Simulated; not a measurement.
CH4Cl: molecular dynamics (part 2 of 5)

CH4Cl, multiplicity 2; UKS B3LYP/def2-SVP. It belongs to a series of runs on one base structure; here: dynamics from the highest image of the converged band.

Geometry of the input (Å):
```
H  -0.2687  -0.7929  -0.3750
C  0.1985  0.5852  0.2758
Cl -0.6747  -1.9887  -0.9375
H  0.3360  1.1692  -0.6380
H  -0.6864  0.7943  0.8827
H  1.0954  0.2329  0.7920
```

The program's output, continued
```
md step   120: t =    60.00 fs  T =   274.1 K  F+E_penalty+E_count = -13618.81972930 eV  E_kin = 0.141741 eV  conserved = -13618.67798783 eV  (24 SCF iters)
md step   121: t =    60.50 fs  T =   283.8 K  F+E_penalty+E_count = -13618.82483338 eV  E_kin = 0.146743 eV  conserved = -13618.67809082 eV  (24 SCF iters)
md step   122: t =    61.00 fs  T =   284.5 K  F+E_penalty+E_count = -13618.82524938 eV  E_kin = 0.147121 eV  conserved = -13618.67812801 eV  (24 SCF iters)
md step   123: t =    61.50 fs  T =   275.2 K  F+E_penalty+E_count = -13618.82037291 eV  E_kin = 0.142285 eV  conserved = -13618.67808760 eV  (25 SCF iters)
md step   124: t =    62.00 fs  T =   256.9 K  F+E_penalty+E_count = -13618.81082703 eV  E_kin = 0.132849 eV  conserved = -13618.67797803 eV  (24 SCF iters)
md step   125: t =    62.50 fs  T =   233.1 K  F+E_penalty+E_count = -13618.79833000 eV  E_kin = 0.120504 eV  conserved = -13618.67782610 eV  (25 SCF iters)
md step   126: t =    63.00 fs  T =   208.1 K  F+E_penalty+E_count = -13618.78526774 eV  E_kin = 0.107596 eV  conserved = -13618.67767188 eV  (26 SCF iters)
md step   127: t =    63.50 fs  T =   186.6 K  F+E_penalty+E_count = -13618.77405739 eV  E_kin = 0.096498 eV  conserved = -13618.67755919 eV  (24 SCF iters)
md step   128: t =    64.00 fs  T =   172.0 K  F+E_penalty+E_count = -13618.76645966 eV  E_kin = 0.088938 eV  conserved = -13618.67752164 eV  (23 SCF iters)
md step   129: t =    64.50 fs  T =   165.3 K  F+E_penalty+E_count = -13618.76305943 eV  E_kin = 0.085491 eV  conserved = -13618.67756874 eV  (23 SCF iters)
md step   130: t =    65.00 fs  T =   165.3 K  F+E_penalty+E_count = -13618.76312663 eV  E_kin = 0.085448 eV  conserved = -13618.67767911 eV  (25 SCF iters)
md step   131: t =    65.50 fs  T =   168.6 K  F+E_penalty+E_count = -13618.76495560 eV  E_kin = 0.087149 eV  conserved = -13618.67780633 eV  (24 SCF iters)
md step   132: t =    66.00 fs  T =   171.5 K  F+E_penalty+E_count = -13618.76658912 eV  E_kin = 0.088693 eV  conserved = -13618.67789633 eV  (24 SCF iters)
md step   133: t =    66.50 fs  T =   171.6 K  F+E_penalty+E_count = -13618.76665544 eV  E_kin = 0.088746 eV  conserved = -13618.67790976 eV  (24 SCF iters)
md step   134: t =    67.00 fs  T =   168.5 K  F+E_penalty+E_count = -13618.76497212 eV  E_kin = 0.087132 eV  conserved = -13618.67783975 eV  (23 SCF iters)
md step   135: t =    67.50 fs  T =   164.3 K  F+E_penalty+E_count = -13618.76264587 eV  E_kin = 0.084930 eV  conserved = -13618.67771627 eV  (24 SCF iters)
md step   136: t =    68.00 fs  T =   162.5 K  F+E_penalty+E_count = -13618.76160501 eV  E_kin = 0.084011 eV  conserved = -13618.67759370 eV  (24 SCF iters)
md step   137: t =    68.50 fs  T =   166.8 K  F+E_penalty+E_count = -13618.76375866 eV  E_kin = 0.086232 eV  conserved = -13618.67752633 eV  (24 SCF iters)
md step   138: t =    69.00 fs  T =   179.1 K  F+E_penalty+E_count = -13618.77015808 eV  E_kin = 0.092614 eV  conserved = -13618.67754416 eV  (24 SCF iters)
md step   139: t =    69.50 fs  T =   199.0 K  F+E_penalty+E_count = -13618.78052833 eV  E_kin = 0.102886 eV  conserved = -13618.67764200 eV  (24 SCF iters)
md step   140: t =    70.00 fs  T =   223.5 K  F+E_penalty+E_count = -13618.79333988 eV  E_kin = 0.115554 eV  conserved = -13618.67778585 eV  (23 SCF iters)
md step   141: t =    70.50 fs  T =   248.3 K  F+E_penalty+E_count = -13618.80632875 eV  E_kin = 0.128399 eV  conserved = -13618.67793019 eV  (24 SCF iters)
md step   142: t =    71.00 fs  T =   269.2 K  F+E_penalty+E_count = -13618.81720592 eV  E_kin = 0.139171 eV  conserved = -13618.67803519 eV  (24 SCF iters)
md step   143: t =    71.50 fs  T =   282.8 K  F+E_penalty+E_count = -13618.82428800 eV  E_kin = 0.146211 eV  conserved = -13618.67807740 eV  (24 SCF iters)
md step   144: t =    72.00 fs  T =   287.8 K  F+E_penalty+E_count = -13618.82687483 eV  E_kin = 0.148822 eV  conserved = -13618.67805329 eV  (24 SCF iters)
md step   145: t =    72.50 fs  T =   285.0 K  F+E_penalty+E_count = -13618.82531163 eV  E_kin = 0.147334 eV  conserved = -13618.67797765 eV  (24 SCF iters)
md step   146: t =    73.00 fs  T =   276.3 K  F+E_penalty+E_count = -13618.82075880 eV  E_kin = 0.142880 eV  conserved = -13618.67787842 eV  (25 SCF iters)
md step   147: t =    73.50 fs  T =   264.9 K  F+E_penalty+E_count = -13618.81475253 eV  E_kin = 0.136964 eV  conserved = -13618.67778866 eV  (25 SCF iters)
md step   148: t =    74.00 fs  T =   253.3 K  F+E_penalty+E_count = -13618.80868637 eV  E_kin = 0.130950 eV  conserved = -13618.67773644 eV  (25 SCF iters)
md step   149: t =    74.50 fs  T =   243.0 K  F+E_penalty+E_count = -13618.80337313 eV  E_kin = 0.125638 eV  conserved = -13618.67773530 eV  (24 SCF iters)
md step   150: t =    75.00 fs  T =   234.1 K  F+E_penalty+E_count = -13618.79883721 eV  E_kin = 0.121059 eV  conserved = -13618.67777849 eV  (24 SCF iters)
md step   151: t =    75.50 fs  T =   225.5 K  F+E_penalty+E_count = -13618.79442359 eV  E_kin = 0.116583 eV  conserved = -13618.67784031 eV  (23 SCF iters)
md step   152: t =    76.00 fs  T =   215.3 K  F+E_penalty+E_count = -13618.78919923 eV  E_kin = 0.111314 eV  conserved = -13618.67788537 eV  (23 SCF iters)
md step   153: t =    76.50 fs  T =   202.3 K  F+E_penalty+E_count = -13618.78250070 eV  E_kin = 0.104617 eV  conserved = -13618.67788325 eV  (23 SCF iters)
md step   154: t =    77.00 fs  T =   186.8 K  F+E_penalty+E_count = -13618.77439922 eV  E_kin = 0.096576 eV  conserved = -13618.67782335 eV  (24 SCF iters)
md step   155: t =    77.50 fs  T =   170.5 K  F+E_penalty+E_count = -13618.76585684 eV  E_kin = 0.088134 eV  conserved = -13618.67772238 eV  (24 SCF iters)
md step   156: t =    78.00 fs  T =   156.4 K  F+E_penalty+E_count = -13618.75846301 eV  E_kin = 0.080844 eV  conserved = -13618.67761870 eV  (24 SCF iters)
md step   157: t =    78.50 fs  T =   147.5 K  F+E_penalty+E_count = -13618.75384326 eV  E_kin = 0.076289 eV  conserved = -13618.67755402 eV  (24 SCF iters)
md step   158: t =    79.00 fs  T =   146.0 K  F+E_penalty+E_count = -13618.75301888 eV  E_kin = 0.075467 eV  conserved = -13618.67755200 eV  (24 SCF iters)
md step   159: t =    79.50 fs  T =   151.7 K  F+E_penalty+E_count = -13618.75603963 eV  E_kin = 0.078432 eV  conserved = -13618.67760751 eV  (24 SCF iters)
md step   160: t =    80.00 fs  T =   163.2 K  F+E_penalty+E_count = -13618.76205210 eV  E_kin = 0.084359 eV  conserved = -13618.67769318 eV  (24 SCF iters)
md step   161: t =    80.50 fs  T =   177.8 K  F+E_penalty+E_count = -13618.76971137 eV  E_kin = 0.091935 eV  conserved = -13618.67777679 eV  (24 SCF iters)
md step   162: t =    81.00 fs  T =   193.1 K  F+E_penalty+E_count = -13618.77767989 eV  E_kin = 0.099844 eV  conserved = -13618.67783626 eV  (24 SCF iters)
md step   163: t =    81.50 fs  T =   207.2 K  F+E_penalty+E_count = -13618.78498354 eV  E_kin = 0.107119 eV  conserved = -13618.67786437 eV  (24 SCF iters)
md step   164: t =    82.00 fs  T =   219.1 K  F+E_penalty+E_count = -13618.79114192 eV  E_kin = 0.113277 eV  conserved = -13618.67786500 eV  (23 SCF iters)
md step   165: t =    82.50 fs  T =   228.7 K  F+E_penalty+E_count = -13618.79611812 eV  E_kin = 0.118270 eV  conserved = -13618.67784764 eV  (24 SCF iters)
md step   166: t =    83.00 fs  T =   236.6 K  F+E_penalty+E_count = -13618.80016776 eV  E_kin = 0.122343 eV  conserved = -13618.67782452 eV  (24 SCF iters)
md step   167: t =    83.50 fs  T =   243.4 K  F+E_penalty+E_count = -13618.80363808 eV  E_kin = 0.125829 eV  conserved = -13618.67780944 eV  (24 SCF iters)
md step   168: t =    84.00 fs  T =   249.4 K  F+E_penalty+E_count = -13618.80674368 eV  E_kin = 0.128928 eV  conserved = -13618.67781549 eV  (24 SCF iters)
md step   169: t =    84.50 fs  T =   254.4 K  F+E_penalty+E_count = -13618.80936241 eV  E_kin = 0.131512 eV  conserved = -13618.67785003 eV  (25 SCF iters)
md step   170: t =    85.00 fs  T =   257.3 K  F+E_penalty+E_count = -13618.81093027 eV  E_kin = 0.133022 eV  conserved = -13618.67790872 eV  (24 SCF iters)
md step   171: t =    85.50 fs  T =   256.4 K  F+E_penalty+E_count = -13618.81052207 eV  E_kin = 0.132549 eV  conserved = -13618.67797279 eV  (23 SCF iters)
md step   172: t =    86.00 fs  T =   249.8 K  F+E_penalty+E_count = -13618.80715381 eV  E_kin = 0.129141 eV  conserved = -13618.67801276 eV  (23 SCF iters)
md step   173: t =    86.50 fs  T =   236.4 K  F+E_penalty+E_count = -13618.80024181 eV  E_kin = 0.122242 eV  conserved = -13618.67799956 eV  (23 SCF iters)
md step   174: t =    87.00 fs  T =   216.9 K  F+E_penalty+E_count = -13618.79004383 eV  E_kin = 0.112124 eV  conserved = -13618.67791978 eV  (23 SCF iters)
md step   175: t =    87.50 fs  T =   193.5 K  F+E_penalty+E_count = -13618.77784850 eV  E_kin = 0.100060 eV  conserved = -13618.67778805 eV  (23 SCF iters)
md step   176: t =    88.00 fs  T =   170.4 K  F+E_penalty+E_count = -13618.76573205 eV  E_kin = 0.088085 eV  conserved = -13618.67764742 eV  (23 SCF iters)
md step   177: t =    88.50 fs  T =   151.5 K  F+E_penalty+E_count = -13618.75588783 eV  E_kin = 0.078335 eV  conserved = -13618.67755254 eV  (22 SCF iters)
md step   178: t =    89.00 fs  T =   139.7 K  F+E_penalty+E_count = -13618.74979037 eV  E_kin = 0.072249 eV  conserved = -13618.67754169 eV  (23 SCF iters)
md step   179: t =    89.50 fs  T =   135.4 K  F+E_penalty+E_count = -13618.74761553 eV  E_kin = 0.070001 eV  conserved = -13618.67761437 eV  (24 SCF iters)
md step   180: t =    90.00 fs  T =   136.4 K  F+E_penalty+E_count = -13618.74824873 eV  E_kin = 0.070518 eV  conserved = -13618.67773070 eV  (24 SCF iters)
md step   181: t =    90.50 fs  T =   139.4 K  F+E_penalty+E_count = -13618.74989160 eV  E_kin = 0.072059 eV  conserved = -13618.67783303 eV  (24 SCF iters)
md step   182: t =    91.00 fs  T =   141.3 K  F+E_penalty+E_count = -13618.75094412 eV  E_kin = 0.073069 eV  conserved = -13618.67787528 eV  (23 SCF iters)
md step   183: t =    91.50 fs  T =   141.0 K  F+E_penalty+E_count = -13618.75072065 eV  E_kin = 0.072878 eV  conserved = -13618.67784232 eV  (23 SCF iters)
md step   184: t =    92.00 fs  T =   139.1 K  F+E_penalty+E_count = -13618.74969755 eV  E_kin = 0.071945 eV  conserved = -13618.67775222 eV  (23 SCF iters)
md step   185: t =    92.50 fs  T =   138.5 K  F+E_penalty+E_count = -13618.74924715 eV  E_kin = 0.071602 eV  conserved = -13618.67764473 eV  (23 SCF iters)
md step   186: t =    93.00 fs  T =   142.1 K  F+E_penalty+E_count = -13618.75102658 eV  E_kin = 0.073462 eV  conserved = -13618.67756422 eV  (22 SCF iters)
md step   187: t =    93.50 fs  T =   152.3 K  F+E_penalty+E_count = -13618.75628385 eV  E_kin = 0.078740 eV  conserved = -13618.67754428 eV  (23 SCF iters)
md step   188: t =    94.00 fs  T =   169.7 K  F+E_penalty+E_count = -13618.76532603 eV  E_kin = 0.087728 eV  conserved = -13618.67759802 eV  (23 SCF iters)
md step   189: t =    94.50 fs  T =   192.6 K  F+E_penalty+E_count = -13618.77730638 eV  E_kin = 0.099591 eV  conserved = -13618.67771563 eV  (24 SCF iters)
md step   190: t =    95.00 fs  T =   217.6 K  F+E_penalty+E_count = -13618.79037447 eV  E_kin = 0.112506 eV  conserved = -13618.67786818 eV  (24 SCF iters)
md step   191: t =    95.50 fs  T =   240.1 K  F+E_penalty+E_count = -13618.80213241 eV  E_kin = 0.124117 eV  conserved = -13618.67801559 eV  (25 SCF iters)
md step   192: t =    96.00 fs  T =   255.6 K  F+E_penalty+E_count = -13618.81027049 eV  E_kin = 0.132154 eV  conserved = -13618.67811659 eV  (23 SCF iters)
md step   193: t =    96.50 fs  T =   261.3 K  F+E_penalty+E_count = -13618.81321886 eV  E_kin = 0.135079 eV  conserved = -13618.67814001 eV  (23 SCF iters)
md step   194: t =    97.00 fs  T =   256.4 K  F+E_penalty+E_count = -13618.81063473 eV  E_kin = 0.132559 eV  conserved = -13618.67807544 eV  (23 SCF iters)
md step   195: t =    97.50 fs  T =   242.9 K  F+E_penalty+E_count = -13618.80355434 eV  E_kin = 0.125613 eV  conserved = -13618.67794093 eV  (23 SCF iters)
md step   196: t =    98.00 fs  T =   225.0 K  F+E_penalty+E_count = -13618.79409874 eV  E_kin = 0.116317 eV  conserved = -13618.67778148 eV  (23 SCF iters)
md step   197: t =    98.50 fs  T =   207.2 K  F+E_penalty+E_count = -13618.78476612 eV  E_kin = 0.107112 eV  conserved = -13618.67765450 eV  (23 SCF iters)
md step   198: t =    99.00 fs  T =   193.3 K  F+E_penalty+E_count = -13618.77754281 eV  E_kin = 0.099938 eV  conserved = -13618.67760527 eV  (23 SCF iters)
md step   199: t =    99.50 fs  T =   184.8 K  F+E_penalty+E_count = -13618.77320705 eV  E_kin = 0.095562 eV  conserved = -13618.67764525 eV  (24 SCF iters)
these checks for a lower state are left out or cut short: starts, cluster_reference, orbital_swaps, neighbouring_geometries, increment
552 factors; integrals over basis functions are off by at most 3.8e-4 eV
mean field -13618.77115083 eV, -500.4806086582 hartree, gradient 1.4e-5 eV, S^2 0.753519; 0 other end points of the search recorded, 0 dependent functions left out
the calculation of the forces begins
reference -13618.77135770 eV, -500.4806162608 hartree; 14, 13 occupied and 38, 39 virtual orbitals, 552 factors
552 factors; integrals over basis functions are off by at most 3.8e-4 eV
mean field -13618.77115083 eV, -500.4806086582 hartree, gradient 1.4e-5 eV, S^2 0.753519; 1 other end points of the search recorded, 0 dependent functions left out
the calculation of the forces begins
reference -13618.77135770 eV, -500.4806162608 hartree; 14, 13 occupied and 38, 39 virtual orbitals, 552 factors
md step   200: t =   100.00 fs  T =   180.7 K  F+E_penalty+E_count = -13618.77115083 eV  E_kin = 0.093404 eV  conserved = -13618.67774718 eV  (25 SCF iters)
```

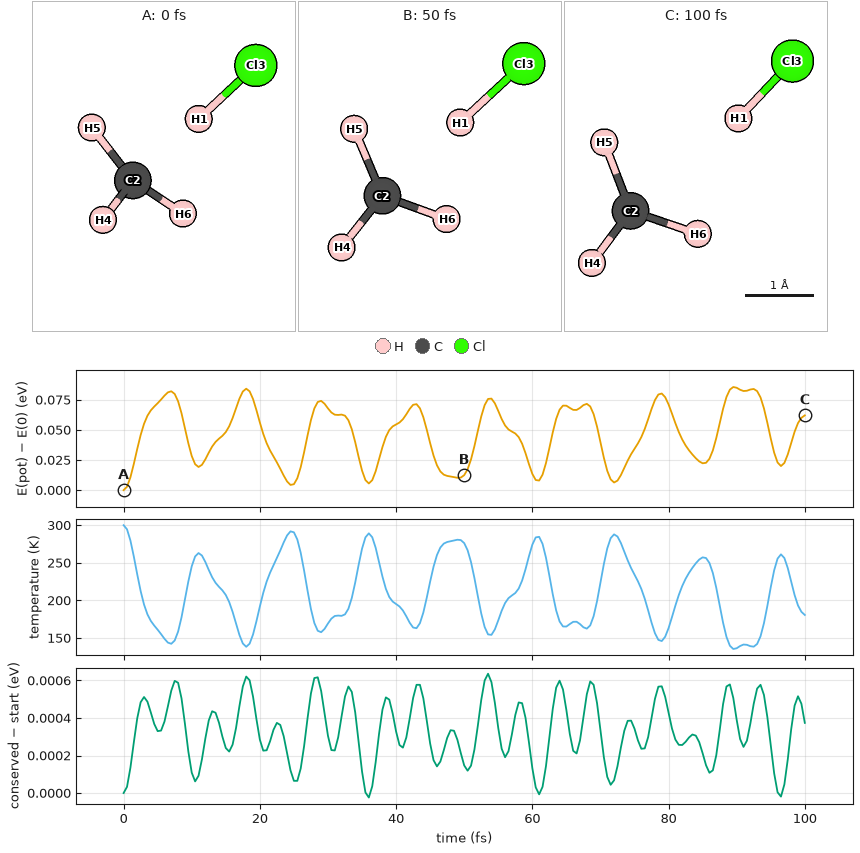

Figure 1. Frames of the molecular dynamics (ball-and-stick, seen at a tilt) above the curves, on which the letters mark them. The trajectory kept here has 201 frames over 100 fs. The temperature starts at 300 K, ranges from 135 to 300 K and averages 206 K over the second half. The potential energy ends 0.062 eV above its first value. The conserved quantity stays within 0.00066 eV. After an unweighted best fit of the last frame on the first, the root-mean-square displacement is 0.50 Å.

```
Total energy: -13618.77135770 eV, -500.4806162608 hartree
Atom 0 at    -0.309076    -1.050090    -0.674778 Å, force    -0.178847    -0.446347    -0.147583 eV/Å
Atom 1 at     0.399234     1.198275     0.552640 Å, force     0.374310    -0.681829     0.162410 eV/Å
Atom 2 at    -0.757172    -2.229220    -1.039127 Å, force     0.197092     0.513766     0.165160 eV/Å
Atom 3 at     0.675103     2.008852    -0.095058 Å, force    -0.179366     0.684598    -0.414586 eV/Å
Atom 4 at    -0.627442     1.070468     0.922173 Å, force     0.367114    -0.038150    -0.013687 eV/Å
Atom 5 at     1.244860     0.528466     0.784333 Å, force    -0.580303    -0.032039     0.248285 eV/Å
Dipole moment:     0.123642     0.327758     0.111598 e Å
```

Trajectory as extended XYZ (Å, eV, eV/Å), 115 of the 201 frames kept, from step=0 to step=200
```
6
Properties=species:S:1:pos:R:3:forces:R:3 step=0 time_fs=0.0 energy=-13618.83323 temperature=300.0
H    -0.2687   -0.7929   -0.3750    0.0024   0.0083   0.0029
C     0.1985    0.5852    0.2758    0.0006   0.0007   0.0023
Cl   -0.6747   -1.9887   -0.9375   -0.0031  -0.0094  -0.0048
H     0.3360    1.1692   -0.6380   -0.0001   0.0000  -0.0031
H    -0.6864    0.7943    0.8827   -0.0017   0.0007   0.0014
H     1.0954    0.2329    0.7920    0.0019  -0.0002   0.0012
6
Properties=species:S:1:pos:R:3:forces:R:3 step=2 time_fs=1.0 energy=-13618.82259 temperature=279.7
H    -0.2689   -0.8011   -0.3888    0.0208   0.0805   0.0300
C     0.1971    0.5878    0.2795    0.1990   0.4267  -0.7422
Cl   -0.6753   -1.9904   -0.9378   -0.0338  -0.1051  -0.0514
H     0.3657    1.1952   -0.6305   -0.2185  -0.2433   0.3311
H    -0.6852    0.7956    0.8788   -0.1617   0.0252   0.1417
H     1.1003    0.2419    0.7689    0.1941  -0.1839   0.2907
6
Properties=species:S:1:pos:R:3:forces:R:3 step=4 time_fs=2.0 energy=-13618.79907 temperature=234.7
H    -0.2689   -0.8086   -0.4024    0.0416   0.1555   0.0584
C     0.1959    0.5907    0.2827    0.4170   0.7408  -1.2301
Cl   -0.6758   -1.9921   -0.9381   -0.0656  -0.2016  -0.0968
H     0.3933    1.2190   -0.6199   -0.4190  -0.4079   0.5295
H    -0.6855    0.7972    0.8762   -0.2580   0.0357   0.2378
H     1.1071    0.2491    0.7486    0.2841  -0.3225   0.5013
6
Properties=species:S:1:pos:R:3:forces:R:3 step=5 time_fs=2.5 energy=-13618.78752 temperature=212.5
H    -0.2687   -0.8118   -0.4090    0.0516   0.1907   0.0716
C     0.1954    0.5924    0.2839    0.5298   0.8320  -1.3349
Cl   -0.6761   -1.9929   -0.9383   -0.0803  -0.2458  -0.1172
H     0.4058    1.2294   -0.6128   -0.5012  -0.4448   0.5597
H    -0.6865    0.7981    0.8758   -0.2647   0.0315   0.2572
H     1.1114    0.2516    0.7401    0.2648  -0.3637   0.5635
6
Properties=species:S:1:pos:R:3:forces:R:3 step=7 time_fs=3.5 energy=-13618.77144 temperature=181.4
H    -0.2681   -0.8168   -0.4217    0.0681   0.2482   0.0926
C     0.1948    0.5963    0.2855    0.7413   0.8662  -1.2523
Cl   -0.6767   -1.9947   -0.9387   -0.1041  -0.3162  -0.1492
H     0.4269    1.2472   -0.5947   -0.6125  -0.4151   0.4772
H    -0.6904    0.8001    0.8767   -0.1850   0.0020   0.2313
H     1.1219    0.2540    0.7272    0.0923  -0.3850   0.6004
6
Properties=species:S:1:pos:R:3:forces:R:3 step=9 time_fs=4.5 energy=-13618.76384 temperature=166.5
H    -0.2668   -0.8195   -0.4335    0.0753   0.2774   0.1018
C     0.1947    0.6009    0.2861    0.8898   0.7135  -0.8437
Cl   -0.6773   -1.9966   -0.9391   -0.1158  -0.3501  -0.1644
H     0.4422    1.2611   -0.5720   -0.6405  -0.2511   0.2249
H    -0.6959    0.8021    0.8797   -0.0084  -0.0490   0.1347
H     1.1332    0.2528    0.7201   -0.2004  -0.3408   0.5469
6
Properties=species:S:1:pos:R:3:forces:R:3 step=11 time_fs=5.5 energy=-13618.75802 temperature=155.2
H    -0.2648   -0.8195   -0.4443    0.0696   0.2693   0.0956
C     0.1954    0.6060    0.2861    0.9345   0.4218  -0.2519
Cl   -0.6780   -1.9986   -0.9395   -0.1115  -0.3375  -0.1594
H     0.4514    1.2727   -0.5473   -0.5865   0.0148  -0.1392
H    -0.7016    0.8037    0.8841    0.1986  -0.1054   0.0082
H     1.1425    0.2483    0.7181   -0.5047  -0.2630   0.4466
6
Properties=species:S:1:pos:R:3:forces:R:3 step=12 time_fs=6.0 energy=-13618.75477 temperature=149.0
H    -0.2635   -0.8185   -0.4494    0.0614   0.2503   0.0867
C     0.1960    0.6087    0.2860    0.9166   0.2506   0.0548
Cl   -0.6783   -1.9996   -0.9398   -0.1030  -0.3130  -0.1493
H     0.4539    1.2783   -0.5352   -0.5360   0.1638  -0.3321
H    -0.7038    0.8041    0.8863    0.2899  -0.1300  -0.0514
H     1.1455    0.2451    0.7188   -0.6290  -0.2216   0.3914
6
Properties=species:S:1:pos:R:3:forces:R:3 step=14 time_fs=7.0 energy=-13618.75116 temperature=142.3
H    -0.2606   -0.8148   -0.4589    0.0353   0.1862   0.0586
C     0.1977    0.6142    0.2858    0.8244  -0.0645   0.5621
Cl   -0.6790   -2.0018   -0.9403   -0.0747  -0.2322  -0.1165
H     0.4551    1.2911   -0.5138   -0.4163   0.4236  -0.6545
H    -0.7060    0.8040    0.8904    0.4089  -0.1640  -0.1382
H     1.1469    0.2371    0.7229   -0.7778  -0.1491   0.2883
```

Timing: the B3LYP/def2-SVP dynamics run behind this (6 atoms in its input) needed 11 min of wall time on one thread of Intel Xeon at 2.5 GHz (Skylake/Cascade Lake), with a peak memory of 0.12 GiB. The command was `dft run input.yaml --threads 1 --pin off --max-ram 2048MiB --backend cpu --events-out ev --progress --plain --runs-dir out`. The host was shared with other jobs. The program was a development build.
